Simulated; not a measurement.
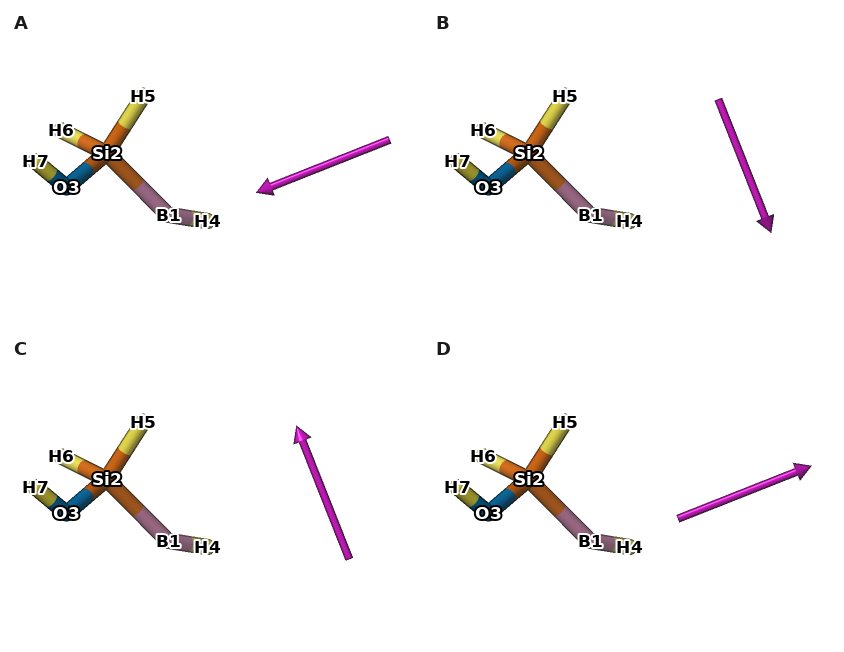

The same molecule four times, each with an arrow. Charge 0, doublet. Computed geometry: PBE0-D4/def2-TZVP optimisation. No frequency run is at hand to confirm it as a minimum. Method: UKS PBE0-D4/def2-TZVP.

Question: Which arrow points along the dipole moment, from the negative to the positive end?

Answer: C. The dipole moment is 1.24 D; it points from the side of H4 to the side of H5, H6 (the outermost atoms at the two ends).

The PBE0-D4/def2-TZVP run behind this (7 atoms in its input) took 22 s of wall time on 2 threads of Arm Neoverse V1. The host was shared with other jobs. The program was a development build.
